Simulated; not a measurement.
# Cd in [Kr] 4d9.75 5s2 5p0.25: an all-electron calculation

Aim: the levels, the sizes of the orbitals and the parts of the energy of neutral cadmium.

Program: a radial shooting solver on a logarithmic mesh, Libxc functionals. Level of theory: scalar-relativistic Kohn-Sham, r2SCAN, spin-polarised, spherical densities, finite nucleus; open shells are filled with parallel spins first. These are calculated values, not measurements, unless marked.

## 1. What is computed

| Property | Result |
| --- | --- |
| element | cadmium (Z = 48) |
| charge | 0 |
| electrons | 48 |
| configuration | [Kr] 4d9.75 5s2 5p0.25 |
| nuclear rms radius | 4.6087 fm |

In the logs a row gives level, spin channel, occupation and eigenvalue; Etot, Ekin, Encl (electron-nucleus), Eh (Hartree) and Exc are energies, all in hartree; err is the last residual, it the number of iterations.

## 2. The run

Settings of this run:

```text
Z 48
configuration [Kr] 4d9.75 5s2 5p0.25
relativity scalar-relativistic
functional r2scan,r2scan
spin polarised
nucleus finite rms 4.6087 fm
c 137.035999084
```

The log of the run:

```text
1s      1   1.0000        -976.71911504
2s      1   1.0000        -145.60080250
2p      1   3.0000        -130.54589156
3s      1   1.0000         -27.41213785
3p      1   3.0000         -22.43512017
3d      1   5.0000         -14.66440349
4s      1   1.0000          -4.07026048
4p      1   3.0000          -2.60345643
4d      1   5.0000          -0.50595960
5s      1   1.0000          -0.24273599
5p      1   0.2500          -0.05653776
1s      2   1.0000        -976.71901730
2s      2   1.0000        -145.59807368
2p      2   3.0000        -130.54380002
3s      2   1.0000         -27.41145556
3p      2   3.0000         -22.43411076
3d      2   5.0000         -14.66228990
4s      2   1.0000          -4.06095540
4p      2   3.0000          -2.59392491
4d      2   4.7500          -0.49654392
5s      2   1.0000          -0.23495777
5p      2   0.0000          -0.03644317
Etot -5595.197142885217
Ekin 5822.266411430541
Encl -13525.159573910743
Eh 2262.452101393139
Exc -154.75608179815336
err 4.071550644472445e-06
it 14
```

## 3. Radial structure

Sizes of the orbitals, from the radial functions (bohr):

| level | occupation | energy (eV) | <r> | outermost maximum (interpolated) | 90 % within | nodes |
| --- | --- | --- | --- | --- | --- | --- |
| 1s up | 1 | -26578 | 0.03040 | 0.0197 | 0.0546 | 0 |
| 1s down | 1 | -26578 | 0.03040 | 0.0197 | 0.0546 | 0 |
| 2s up | 1 | -3962.0 | 0.1316 | 0.111 | 0.203 | 1 |
| 2s down | 1 | -3961.9 | 0.1316 | 0.111 | 0.203 | 1 |
| 2p up | 3 | -3552.3 | 0.1149 | 0.0890 | 0.187 | 0 |
| 2p down | 3 | -3552.3 | 0.1149 | 0.0890 | 0.187 | 0 |
| 3s up | 1 | -745.92 | 0.3575 | 0.323 | 0.526 | 2 |
| 3s down | 1 | -745.90 | 0.3575 | 0.323 | 0.526 | 2 |
| 3p up | 3 | -610.49 | 0.3565 | 0.317 | 0.536 | 1 |
| 3p down | 3 | -610.46 | 0.3565 | 0.317 | 0.536 | 1 |
| 3d up | 5 | -399.04 | 0.3347 | 0.266 | 0.528 | 0 |
| 3d down | 5 | -398.98 | 0.3347 | 0.266 | 0.528 | 0 |
| 4s up | 1 | -110.76 | 0.8812 | 0.797 | 1.28 | 3 |
| 4s down | 1 | -110.50 | 0.8811 | 0.797 | 1.28 | 3 |
| 4p up | 3 | -70.844 | 0.9609 | 0.846 | 1.42 | 2 |
| 4p down | 3 | -70.584 | 0.9609 | 0.846 | 1.42 | 2 |
| 4d up | 5 | -13.768 | 1.271 | 0.977 | 2.02 | 1 |
| 4d down | 4.75 | -13.512 | 1.271 | 0.977 | 2.02 | 1 |
| 5s up | 1 | -6.605 | 2.848 | 2.32 | 4.32 | 4 |
| 5s down | 1 | -6.394 | 2.830 | 2.32 | 4.27 | 4 |
| 5p up | 0.25 | -1.538 | 4.178 | 3.13 | 6.66 | 3 |
| 5p down | 0 | -0.992 | 3.656 | 3.02 | 5.51 | 3 |

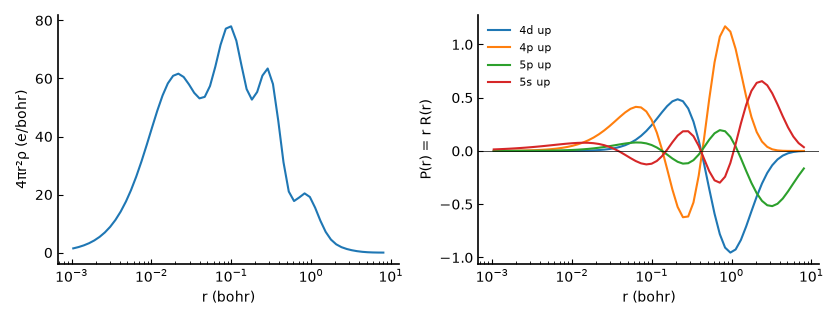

Radial density (left) and radial functions of outer levels (right).

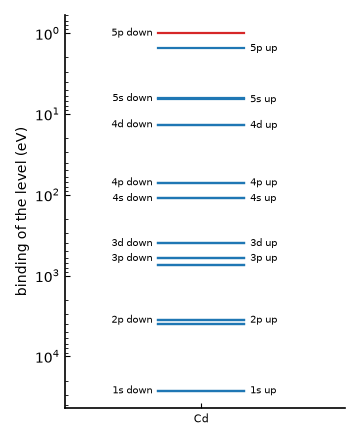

Level scheme on a logarithmic scale; filled levels blue, empty ones red.

Slater integrals of the outer shells (eV):

| integral | shells | value |
| --- | --- | --- |
| F0 | 5p, 5p | 5.947 |
| F2 | 5p, 5p | 3.003 |
| F0 | 5p, 5s | 6.931 |
| G1 | 5p, 5s | 4.086 |
| F0 | 5p, 4d | 7.826 |
| F2 | 5p, 4d | 1.682 |
| G1 | 5p, 4d | 0.648 |
| G3 | 5p, 4d | 0.511 |
| F0 | 5p, 4p | 7.950 |
| F2 | 5p, 4p | 1.181 |

X-ray form factor f at sin θ/λ (1/Å): 0.05: 47.07, 0.15: 41.84, 0.25: 35.92, 0.4: 28.48, 0.6: 22.09, 1: 15.67, 1.5: 10.09.

## 4. Results

| quantity | value |
| --- | --- |
| total energy | -5595.19714 hartree |
| exchange-correlation share of it | 2.77 % |
| −T/E | 1.0406 |
| highest occupied level | 5p up, -1.538 eV |
| most extended occupied level | 5p up, <r> = 4.18 bohr |
| radius at density 0.001 e/bohr³ | 4.47 bohr |
| maxima of the radial density | 4 |

**Reading.** The radial density shows 4 maxima for 5 occupied principal shells; where shells overlap, one shows as a shoulder or not at all. Relativity lifts −T/E to 1.041. This is not the tabulated ground configuration, so its levels and sizes aren't those of the ground state, and no measured value stands beside it.

Timing: the run behind this took 0.21 s of wall time on one thread (processor not recorded).
